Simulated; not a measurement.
**Nudged elastic band of AlN$_{2}$H$_{7}$S (part 2 of 2)**

Continued. System: AlN$_{2}$H$_{7}$S. Method: RKS PBE-D4/def2-SVP. The run did not end well. It belongs to a series of runs on one base structure; here: band between the two ends.

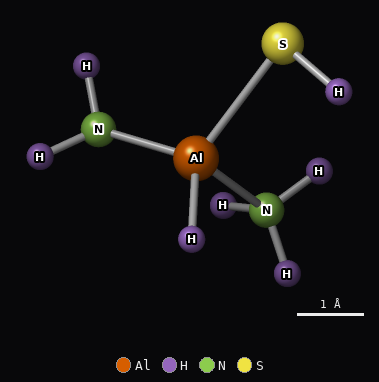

The starting structure (ball-and-stick view, seen at a tilt). Sticks mark near contacts.

The last band as extended XYZ (Å, eV, eV/Å):
```
11
Properties=species:S:1:pos:R:3:forces:R:3 image=0 energy=-20509.45207
Al   -0.3822    0.2486    0.4628   -0.0030  -0.0096   0.0050
H    -0.1905   -1.1066    1.3080    0.0022   0.0067  -0.0006
N     1.4953    0.4903   -0.4044    0.0034  -0.0048  -0.0119
H     2.2200   -0.2096   -0.1932   -0.0092   0.0055  -0.0034
H     1.2853    0.4541   -1.4149    0.0051  -0.0001   0.0106
N    -1.3477    0.1857   -1.0878   -0.0176  -0.0098  -0.0101
H    -1.9043   -0.6509   -1.2931    0.0142   0.0292   0.0029
H    -1.8957    0.9967   -1.3940    0.0044  -0.0187   0.0046
S    -0.5212    2.2332    1.5399    0.0019   0.0043  -0.0028
H     1.8642    1.4270   -0.1828   -0.0006  -0.0008   0.0008
H     0.2052    1.8028    2.6090   -0.0009  -0.0019   0.0050
11
Properties=species:S:1:pos:R:3:forces:R:3 image=1 energy=-20509.25637
Al   -0.3482    0.2031    0.2967   -0.2405   0.2357   0.2411
H    -0.1799   -0.9868    1.3579    0.0167  -0.0832  -0.0628
N     1.5491    0.5053   -0.4077   -0.0333   0.1831   0.1016
H     2.2387   -0.2493   -0.2705    0.0168   0.2355   0.2278
H     1.6344    0.8290   -1.3818   -0.0516   0.1054   0.0517
N    -1.5534    0.0804   -1.0351    0.0558  -0.0399  -0.0990
H    -2.2096   -0.6998   -1.1084    0.0139  -0.0193  -0.0219
H    -1.9457    0.8898   -1.5206   -0.0407   0.0124   0.0083
S    -0.1237    2.3036    1.2956   -0.2021  -0.0679   0.0387
H     1.6183    1.3428    0.2644    0.4505  -0.6318  -0.5953
H     0.1483    1.6530    2.4589    0.0146   0.0701   0.1097
11
Properties=species:S:1:pos:R:3:forces:R:3 image=2 energy=-20508.18890
Al   -0.1501    0.0262    0.0776   -0.0192  -0.0128  -0.0057
H    -0.1789   -0.8851    1.3978   -0.0107  -0.0668  -0.0389
N     1.5856    0.3358   -0.5079   -0.0162   0.0388   0.0168
H     2.2135   -0.4783   -0.4766    0.0299   0.0650   0.0753
H     1.7441    0.7854   -1.4184   -0.0110   0.0159  -0.0103
N    -1.6298    0.1046   -0.9375    0.0072  -0.0323  -0.0428
H    -2.3114   -0.6555   -0.9789   -0.0543   0.0349   0.0410
H    -1.8866    0.8356   -1.6021    0.0074  -0.0236  -0.0671
S     0.0627    2.3782    1.2565    0.0260   0.0114   0.0388
H     1.2885    1.8679    0.7973   -0.0055  -0.0959  -0.1016
H     0.0908    1.5564    2.3415    0.0464   0.0656   0.0945
11
Properties=species:S:1:pos:R:3:forces:R:3 image=3 energy=-20508.02931
Al   -0.0456    0.0600    0.0160   -0.0093  -0.0600   0.0037
H    -0.1297   -0.6985    1.4391    0.0012  -0.1357  -0.0532
N     1.6483    0.1614   -0.6510   -0.0123   0.0215  -0.0063
H     2.1123   -0.7375   -0.8281    0.0357   0.0247   0.0616
H     1.9064    0.7857   -1.4214   -0.0390   0.0102  -0.0580
N    -1.6472    0.1712   -0.8121    0.0117  -0.0148  -0.0260
H    -2.2815   -0.6327   -0.8024   -0.0333   0.0470   0.0381
H    -1.8589    0.7518   -1.6262    0.0082  -0.0215  -0.0671
S    -0.0288    2.3817    1.2241    0.0145   0.0067   0.0152
H     1.3287    2.3166    1.3396    0.0283  -0.0011   0.0022
H    -0.1758    1.3111    2.0718   -0.0057   0.1229   0.0899
11
Properties=species:S:1:pos:R:3:forces:R:3 image=4 energy=-20507.78776
Al    0.0392    0.2965   -0.0557   -0.0214   0.1714  -0.0036
H    -0.1535   -0.2995    1.5472   -0.0182   0.0884   0.0874
N     1.6953    0.0315   -0.7170   -0.0409   0.0311   0.0038
H     1.9517   -0.8555   -1.1615   -0.0356   0.0107   0.0278
H     2.1788    0.7862   -1.2110    0.0627   0.0420   0.0324
N    -1.6142    0.1763   -0.7503    0.0152  -0.0280  -0.0454
H    -2.2160   -0.6436   -0.6541   -0.0342  -0.0059   0.0199
H    -1.8734    0.6909   -1.5958   -0.0138  -0.0433  -0.0405
S    -0.1125    2.3867    1.1671    0.0239   0.0095  -0.0361
H     1.1495    2.4624    1.6798    0.0617  -0.0397  -0.0756
H    -0.2164    0.8392    1.7006    0.0005  -0.2361   0.0300
11
Properties=species:S:1:pos:R:3:forces:R:3 image=6 energy=-20508.54085
Al   -0.0065    0.6883   -0.1857   -0.0096   0.1054  -0.0490
H    -0.1518   -0.4237    1.7798   -0.0142  -0.0960   0.0167
N     1.6163    0.0690   -0.6488   -0.0461   0.0061  -0.0035
H     1.8200   -0.8434   -1.0650   -0.0886   0.0239  -0.0244
H     2.2696    0.7568   -1.0355    0.1208  -0.0219   0.1276
N    -1.6339    0.1601   -0.7351   -0.0031  -0.0455   0.0318
H    -2.0251   -0.7812   -0.8084    0.1024  -0.0022  -0.0067
H    -2.0695    0.7481   -1.4507   -0.1023   0.0211  -0.0075
S    -0.0180    2.6634    0.8542    0.0201   0.0814  -0.0558
H     1.2328    2.4802    1.3662    0.0355   0.0525  -0.0977
H    -0.2056    0.3537    1.8784   -0.0150  -0.1248   0.0684
11
Properties=species:S:1:pos:R:3:forces:R:3 image=7 energy=-20508.64530
Al   -0.0002    0.7408   -0.2985   -0.0055   0.0560  -0.0328
H    -0.0685   -0.3866    1.9724   -0.0074  -0.0520   0.0133
N     1.5934    0.0343   -0.7084   -0.0426  -0.0300  -0.0069
H     1.7602   -0.8675   -1.1611   -0.0545   0.0270  -0.0052
H     2.3670    0.6669   -0.9268    0.0806  -0.0295   0.1081
N    -1.6085    0.1406   -0.7980    0.0195  -0.0420  -0.0221
H    -1.9216   -0.8127   -0.9868    0.0958   0.0122  -0.0718
H    -2.2812    0.8023   -1.1901   -0.1265   0.0125   0.0872
S     0.0095    2.7325    0.6989    0.0003   0.0447  -0.0282
H     1.1687    2.4407    1.3547    0.0414   0.0544  -0.0854
H    -0.1904    0.3799    1.9931   -0.0010  -0.0533   0.0439
11
Properties=species:S:1:pos:R:3:forces:R:3 image=8 energy=-20508.74017
Al    0.0156    0.7779   -0.4188   -0.0060   0.0443  -0.0314
H    -0.0371   -0.3367    2.2434    0.0049  -0.0320   0.0201
N     1.5847    0.0177   -0.8075   -0.0363  -0.0308  -0.0155
H     1.7404   -0.8917   -1.2477   -0.0406   0.0210   0.0153
H     2.4181    0.5986   -0.9210    0.0532  -0.0306   0.0722
N    -1.5883    0.1516   -0.8797    0.0131   0.0183  -0.0385
H    -1.8488   -0.7751   -1.2184    0.0660   0.0172  -0.0940
H    -2.4005    0.7712   -0.9082   -0.0715  -0.0496   0.1234
S     0.0336    2.7567    0.5966   -0.0038   0.0339  -0.0235
H     1.0872    2.3862    1.3786    0.0344   0.0390  -0.0664
H    -0.1765    0.4149    2.1320   -0.0133  -0.0308   0.0384
11
Properties=species:S:1:pos:R:3:forces:R:3 image=9 energy=-20508.81679
Al    0.0241    0.8082   -0.4972   -0.0046   0.0241  -0.0110
H    -0.1024   -0.2981    2.5344    0.0040  -0.0179   0.0175
N     1.5752    0.0312   -0.9148   -0.0222  -0.0101  -0.0127
H     1.7103   -0.9041   -1.3037   -0.0256   0.0091   0.0143
H     2.4487    0.5581   -0.9720    0.0234  -0.0173   0.0316
N    -1.5753    0.1655   -0.9432    0.0402  -0.0451  -0.0522
H    -1.7834   -0.6702   -1.4932    0.0349   0.0588  -0.0252
H    -2.4431    0.6326   -0.6775   -0.0577  -0.0258   0.0692
S     0.0355    2.7379    0.5981   -0.0001   0.0180  -0.0095
H     1.1373    2.3783    1.3157    0.0212   0.0250  -0.0397
H    -0.1986    0.4316    2.3029   -0.0135  -0.0187   0.0176
11
Properties=species:S:1:pos:R:3:forces:R:3 image=10 energy=-20508.84461
Al    0.0285    0.8370   -0.5316    0.0048   0.0020   0.0003
H    -0.2282   -0.3069    2.8065    0.0002  -0.0017   0.0006
N     1.5613    0.0617   -1.0114   -0.0098  -0.0039   0.0016
H     1.6547   -0.8987   -1.3476   -0.0001   0.0010  -0.0014
H     2.4729    0.5218   -1.0164    0.0005   0.0028  -0.0008
N    -1.5602    0.1707   -0.9806    0.0086  -0.0018  -0.0026
H    -1.7339   -0.5276   -1.7052   -0.0039   0.0003   0.0018
H    -2.4403    0.4467   -0.5416   -0.0009  -0.0023  -0.0008
S     0.0463    2.7148    0.6413   -0.0106   0.0030  -0.0055
H     1.2838    2.4571    1.1496    0.0133  -0.0007   0.0068
H    -0.2566    0.3943    2.4865   -0.0020   0.0013   0.0003
```

The run was set up as follows.

Input file:
```yaml
crystal:
  periodic: [false, false, false]
  atoms:
    - { symbol: Al, position_ang: [-0.382156, 0.248561, 0.462826] }
    - { symbol: H, position_ang: [-0.190538, -1.106618, 1.308026] }
    - { symbol: "N", position_ang: [1.49529, 0.490258, -0.40441] }
    - { symbol: H, position_ang: [2.22004, -0.209622, -0.193234] }
    - { symbol: H, position_ang: [1.285252, 0.454141, -1.414914] }
    - { symbol: "N", position_ang: [-1.347744, 0.185695, -1.087841] }
    - { symbol: H, position_ang: [-1.904316, -0.650929, -1.293097] }
    - { symbol: H, position_ang: [-1.895736, 0.996676, -1.39403] }
    - { symbol: S, position_ang: [-0.521247, 2.233188, 1.539896] }
    - { symbol: H, position_ang: [1.864207, 1.426961, -0.182819] }
    - { symbol: H, position_ang: [0.205246, 1.802791, 2.608997] }
basis:
  gaussian: { orbitals: def2-SVP }
hamiltonian:
  xc: pbe
  dispersion: d4
neb:
  order_check: false
  images: 9
  f_tol: 0.05
  max_iterations: 60
  optimiser: fire
  climbing: true
  final_atoms:
    - { symbol: Al, position_ang: [0.02854616, 0.8370443, -0.53158446] }
    - { symbol: H, position_ang: [-0.22820742, -0.30688039, 2.80652243] }
    - { symbol: "N", position_ang: [1.56127015, 0.06170128, -1.01136971] }
    - { symbol: H, position_ang: [1.65466518, -0.89866208, -1.34755591] }
    - { symbol: H, position_ang: [2.4729253, 0.52183657, -1.01641072] }
    - { symbol: "N", position_ang: [-1.56023672, 0.17072294, -0.98063081] }
    - { symbol: H, position_ang: [-1.73387765, -0.52761755, -1.70520572] }
    - { symbol: H, position_ang: [-2.44031464, 0.44672399, -0.54164517] }
    - { symbol: S, position_ang: [0.04630182, 2.71477579, 0.64125971] }
    - { symbol: H, position_ang: [1.28383133, 2.4571314, 1.14956207] }
    - { symbol: H, position_ang: [-0.2566055, 0.39432575, 2.48645829] }
  initial_path:
    images:
      - { positions_ang: [[-0.382156, 0.248561, 0.462826], [-0.190538, -1.106618, 1.308026], [1.49529, 0.490258, -0.40441], [2.22004, -0.209622, -0.193234], [1.285252, 0.454141, -1.414914], [-1.347744, 0.185695, -1.087841], [-1.904316, -0.650929, -1.293097], [-1.895736, 0.996676, -1.39403], [-0.521247, 2.233188, 1.539896], [1.864207, 1.426961, -0.182819], [0.205246, 1.802791, 2.608997]] }
      - { positions_ang: [[-0.30813455, 0.19921364, 0.3688829], [-0.15403522, -0.89000938, 1.42700828], [1.52587178, 0.38760948, -0.51768904], [2.19470739, -0.35725062, -0.40176019], [1.45213499, 0.54093245, -1.37951267], [-1.41346364, 0.15898901, -1.06283275], [-1.99611994, -0.67077303, -1.20916024], [-1.89823448, 0.97379536, -1.43120967], [-0.38515051, 2.26942313, 1.39833829], [1.63442343, 1.62636153, 0.27714078], [0.17629875, 1.63281042, 2.48019431]] }
      - { positions_ang: [[-0.23411311, 0.14986628, 0.2749398], [-0.11753243, -0.67340075, 1.54599055], [1.55645356, 0.28496097, -0.63096808], [2.16937479, -0.50487924, -0.61028639], [1.61901797, 0.6277239, -1.34411133], [-1.47918328, 0.13228303, -1.03782451], [-2.08792388, -0.69061706, -1.12522348], [-1.90073296, 0.95091472, -1.46838934], [-0.24905402, 2.30565827, 1.25678059], [1.40463986, 1.82576206, 0.73710056], [0.1473515, 1.46282984, 2.35139162]] }
      - { positions_ang: [[-0.16009166, 0.10051892, 0.1809967], [-0.08102965, -0.45679213, 1.66497283], [1.58703534, 0.18231245, -0.74424711], [2.14404218, -0.65250786, -0.81881258], [1.78590096, 0.71451536, -1.30871], [-1.54490292, 0.10557704, -1.01281626], [-2.17972782, -0.71046109, -1.04128672], [-1.90323144, 0.92803408, -1.50556901], [-0.11295753, 2.3418934, 1.11522288], [1.17485629, 2.02516259, 1.19706034], [0.11840426, 1.29284926, 2.22258893]] }
      - { positions_ang: [[-0.08607022, 0.05117156, 0.0870536], [-0.04452687, -0.24018351, 1.7839551], [1.61761712, 0.07966393, -0.85752615], [2.11870958, -0.80013649, -1.02733878], [1.95278395, 0.80130681, -1.27330866], [-1.61062257, 0.07887105, -0.98780801], [-2.27153176, -0.73030512, -0.95734995], [-1.90572993, 0.90515343, -1.54274868], [0.02313895, 2.37812853, 0.97366517], [0.94507272, 2.22456312, 1.65702011], [0.08945701, 1.12286868, 2.09378624]] }
      - { positions_ang: [[-0.01204877, 0.0018242, -0.0068895], [-0.00802408, -0.02357489, 1.90293738], [1.6481989, -0.02298459, -0.97080519], [2.09337697, -0.94776511, -1.23586497], [2.11966694, 0.88809826, -1.23790733], [-1.67634221, 0.05216507, -0.96279977], [-2.3633357, -0.75014915, -0.87341319], [-1.90822841, 0.88227279, -1.57992835], [0.15923544, 2.41436366, 0.83210747], [0.71528915, 2.42396364, 2.11697989], [0.06050976, 0.9528881, 1.96498355]] }
      - { positions_ang: [[-0.00392978, 0.16886822, -0.11182849], [-0.05206075, -0.08023599, 2.08365439], [1.63081315, -0.00604741, -0.97891809], [2.00563461, -0.9379445, -1.25820316], [2.19031861, 0.81484592, -1.193608], [-1.65312111, 0.07587664, -0.96636598], [-2.23744409, -0.70564283, -1.0397717], [-2.01464565, 0.79516303, -1.37227171], [0.13664872, 2.47444609, 0.79393792], [0.82899759, 2.4305972, 1.92349633], [-0.00291329, 0.84117563, 2.0692785]] }
      - { positions_ang: [[0.0041892, 0.33591224, -0.21676748], [-0.09609742, -0.13689709, 2.2643714], [1.6134274, 0.01088976, -0.987031], [1.91789225, -0.9281239, -1.28054135], [2.26097028, 0.74159358, -1.14930868], [-1.62990001, 0.09958822, -0.96993218], [-2.11155248, -0.66113651, -1.2061302], [-2.1210629, 0.70805327, -1.16461508], [0.11406199, 2.53452852, 0.75576836], [0.94270602, 2.43723075, 1.73001276], [-0.06633634, 0.72946316, 2.17357345]] }
      - { positions_ang: [[0.01230819, 0.50295626, -0.32170648], [-0.14013408, -0.19355819, 2.44508841], [1.59604165, 0.02782694, -0.9951439], [1.8301499, -0.91830329, -1.30287954], [2.33162196, 0.66834125, -1.10500936], [-1.60667892, 0.12329979, -0.97349839], [-1.98566087, -0.61663019, -1.37248871], [-2.22748015, 0.62094351, -0.95695844], [0.09147527, 2.59461094, 0.71759881], [1.05641446, 2.4438643, 1.5365292], [-0.1297594, 0.61775069, 2.27786839]] }
      - { positions_ang: [[0.02042718, 0.67000028, -0.42664547], [-0.18417075, -0.25021929, 2.62580542], [1.5786559, 0.04476411, -1.00325681], [1.74240754, -0.90848269, -1.32521772], [2.40227363, 0.59508891, -1.06071004], [-1.58345782, 0.14701137, -0.9770646], [-1.85976926, -0.57212387, -1.53884722], [-2.33389739, 0.53383375, -0.74930181], [0.06888854, 2.65469337, 0.67942926], [1.17012289, 2.45049785, 1.34304563], [-0.19318245, 0.50603822, 2.38216334]] }
      - { positions_ang: [[0.02854616, 0.8370443, -0.53158446], [-0.22820742, -0.30688039, 2.80652243], [1.56127015, 0.06170128, -1.01136971], [1.65466518, -0.89866208, -1.34755591], [2.4729253, 0.52183657, -1.01641072], [-1.56023672, 0.17072294, -0.98063081], [-1.73387765, -0.52761755, -1.70520572], [-2.44031464, 0.44672399, -0.54164517], [0.04630182, 2.71477579, 0.64125971], [1.28383133, 2.4571314, 1.14956207], [-0.2566055, 0.39432575, 2.48645829]] }
```

Run as:
```bash
dft run input.yaml --threads 2 --pin off --max-ram 3072MiB --backend cpu --events-out ev --progress --plain --runs-dir out
```

Outcome:

- outcome: not converged
- highest image above the start (band not converged): 1.664 eV
- highest image above the end: 1.057 eV
- hardware: 2 threads of Arm Neoverse V1, 24 GiB of memory available, shared host
- wall time: 15 min (CPU time 28 min)
- peak memory: 0.14 GiB

The run did not converge: “NEB band did not converge after 60 iterations: max|band force component| = 1.67e-1 eV/Å (threshold 5.0e-2); raise `neb.max_iterations` in a new run, which can start from the last band evaluated (`neb.initial_path`, with `crystal.atoms` and `neb.final_atoms` set to its first and last images), add images, or start from endpoints closer to local minima …” Its last values aren't those of a finished run.
